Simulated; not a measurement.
A series of calculations on BNH$_{3}$BrClF

**1. Relaxation**

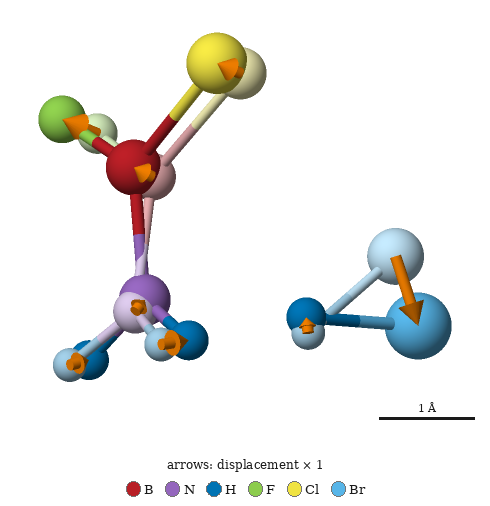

A relaxation of BNH₃BrClF. The starting structure is drawn faded, the final one solid; orange arrows show the displacements, at their true length. The two geometries are superimposed by the best rigid fit.

Style: ball-and-stick. Shown from a free direction.

The run was meant to prepare an end point of a later path (reaction) calculation, from a guessed geometry; whether the relaxed structure still is that end point isn't judged here.

Computed with RKS B3LYP-D4/def2-SVP. (no spin polarisation; force threshold 0.03 eV/Å; at most 50 steps)

**Which element moves most?**

Bromine: up to 0.77 Å, against 0.47 Å for fluorine.

**Describe the change and its energy.**

The largest move after the best rigid fit is that of the Br atom, 0.77 Å. By element the largest moves are Br 0.77 Å, F 0.47 Å, H 0.37 Å, Cl 0.31 Å, B 0.24 Å, N 0.19 Å. Some distances before and after: B–N 1.477 → 1.406 Å, Br–H 1.502 → 1.442 Å, B–Cl 1.763 → 1.768 Å. The energy falls by 21.3 kJ/mol in 11 geometry steps. The largest force component goes from 2.2 to 0.015 eV/Å. The run took 74 s on 2 threads of Arm Neoverse N1 (shared host), peak memory 0.26 GiB.

Limits of the set-up: the start holds two separate molecules, 2.3 Å apart at their closest, whose relative position is a soft coordinate.

**2. Relaxation**

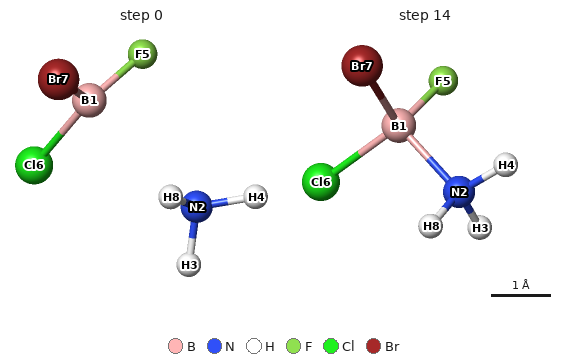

The structure of BNH3BrClF before (left) and after (right) a relaxation, at one scale.

The picture is a ball-and-stick view, seen from a free direction.

The run was meant to prepare an end point of a later path (reaction) calculation, from a guessed geometry; whether the relaxed structure still is that end point isn't judged here.

These are results of an electronic-structure code, RKS B3LYP-D4/def2-SVP, not measurements.

Input file:
```yaml
crystal:
  periodic: [false, false, false]
  atoms:
    - { symbol: B, position_ang: [-0.198712, 0.5797, -0.487974] }
    - { symbol: "N", position_ang: [-0.037617, 0.027719, 2.184273] }
    - { symbol: H, position_ang: [-0.766736, -0.554224, 2.596616] }
    - { symbol: H, position_ang: [0.82451, -0.129682, 2.70136] }
    - { symbol: F, position_ang: [1.021882, 0.180299, -0.747462] }
    - { symbol: Cl, position_ang: [-1.578756, -0.430256, -0.854689] }
    - { symbol: Br, position_ang: [-0.455378, 2.508133, 0.005235] }
    - { symbol: H, position_ang: [-0.307892, 1.019111, 2.319041] }
basis:
  gaussian: { orbitals: def2-SVP }
hamiltonian:
  xc: b3lyp
  dispersion: d4
relax:
  f_tol: 0.03
  max_steps: 50
```

Launched with:
```bash
dft run input.yaml --threads 2 --pin off --max-ram 3072MiB --backend cpu --events-out ev --progress --plain --runs-dir out
```

Question: What changed between the two?

Answer: After 13 accepted moves (14 points after the start) the energy has fallen by 22.0 kcal/mol. The largest force component goes from 0.83 to 0.0067 eV/Å. The line search rejected the trial step at point 10 of the run, counted from 0. The largest move after the best rigid fit is that of H3, 0.87 Å. Largest moves by element: H 0.87 Å, B 0.68 Å, F 0.54 Å, Cl 0.50 Å, N 0.44 Å, Br 0.42 Å. Some distances before and after: B1–N2 2.733 → 1.637 Å, N2–Br7 3.328 → 2.890 Å, B1–Cl6 1.749 → 1.839 Å, B1–F5 1.310 → 1.360 Å. New bonds form, among them: B1–N2 (2.73 → 1.64 Å). Bond angles that change, for instance: F5–B1–Cl6 121.2° → 114.0°, Cl6–B1–Br7 120.4° → 114.3°, F5–B1–Br7 117.4° → 113.0°.

Limits of the set-up: the start holds two separate molecules, 2.7 Å apart at their closest, whose relative position is a soft coordinate.

**3. Path**

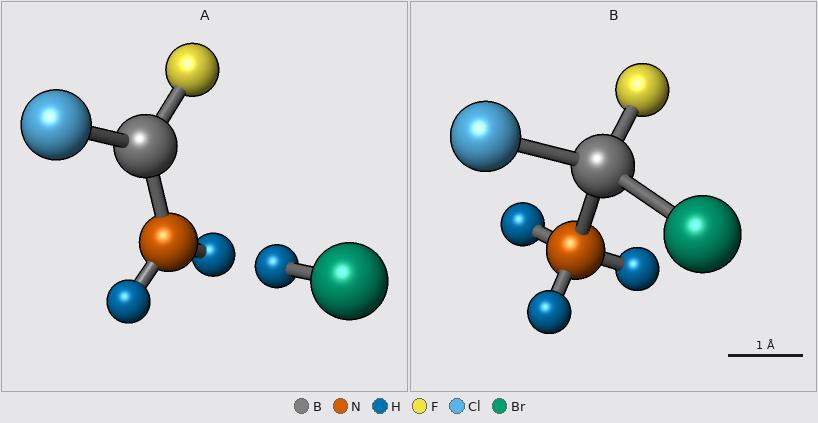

The two relaxed end points of a path for BNH3BrClF. Style: ball-and-stick. Shown from a free direction.

Computed with RKS B3LYP-D4/def2-SVP.

Settings: 7 movable images; climbing image; force threshold 0.03 eV/Å; iteration limit 60.

Start:
```xyz
8

B     0.0349   -0.3599    0.1876
N    -0.0106   -0.1739    1.5800
H    -0.8359   -0.3879    2.1271
H     0.8394   -0.0690    2.1249
F     1.1837   -0.2222   -0.4621
Cl   -1.4303   -0.7422   -0.7251
Br   -0.8090    3.2772    1.3956
H    -0.4710    1.8786    1.4884
```

End:
```xyz
8

B    -0.0959    0.5335    0.1915
N    -0.1870    0.1388    1.7779
H    -0.2593   -0.8785    1.8877
H     0.6468    0.4753    2.2703
F     1.0624   -0.0234   -0.2542
Cl   -1.6111   -0.1804   -0.5681
Br   -0.0450    2.5612    0.2076
H    -1.0095    0.5742    2.2038
```

### Predict the minimum-energy path and its barrier.

The highest point, image 3, lies 61.7 kJ/mol above the start and 100.6 kJ/mol above the end; the end is at −38.9 kJ/mol relative to the start. Breaking: Br7–H8 (1.44 → 1.79 at the top → 2.98 Å). Forming: B1–Br7 (3.92 → 2.84 at the top → 2.03 Å), N2–H8 (2.11 → 1.22 at the top → 1.02 Å). The band is converged. At the top, the vibrational analysis gives one imaginary mode (727i cm⁻¹), as a transition state must have.

Energies of the converged images:

```json
{"image": "0", "path (Å)": "0.00", "E (kJ/mol)": "0.0"}
{"image": "1", "path (Å)": "0.48", "E (kJ/mol)": "1.3"}
{"image": "2", "path (Å)": "0.96", "E (kJ/mol)": "17.8"}
{"image": "3", "path (Å)": "1.44", "E (kJ/mol)": "61.7"}
{"image": "4", "path (Å)": "1.93", "E (kJ/mol)": "17.8"}
{"image": "5", "path (Å)": "2.42", "E (kJ/mol)": "-29.3"}
{"image": "6", "path (Å)": "2.91", "E (kJ/mol)": "-34.3"}
{"image": "7", "path (Å)": "3.40", "E (kJ/mol)": "-37.2"}
{"image": "8", "path (Å)": "3.89", "E (kJ/mol)": "-38.9"}
```

The geometry at the top of the path:

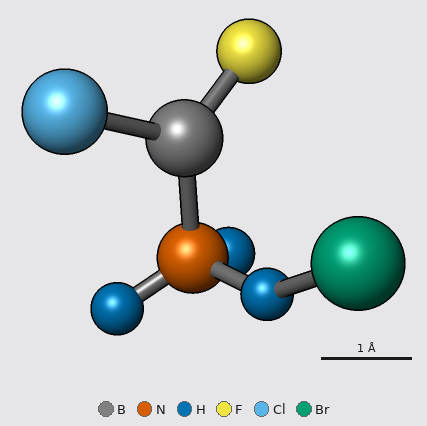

Cost: 9.8 min on 2 threads of Arm Neoverse N1, on a shared host, peak memory 0.29 GiB.
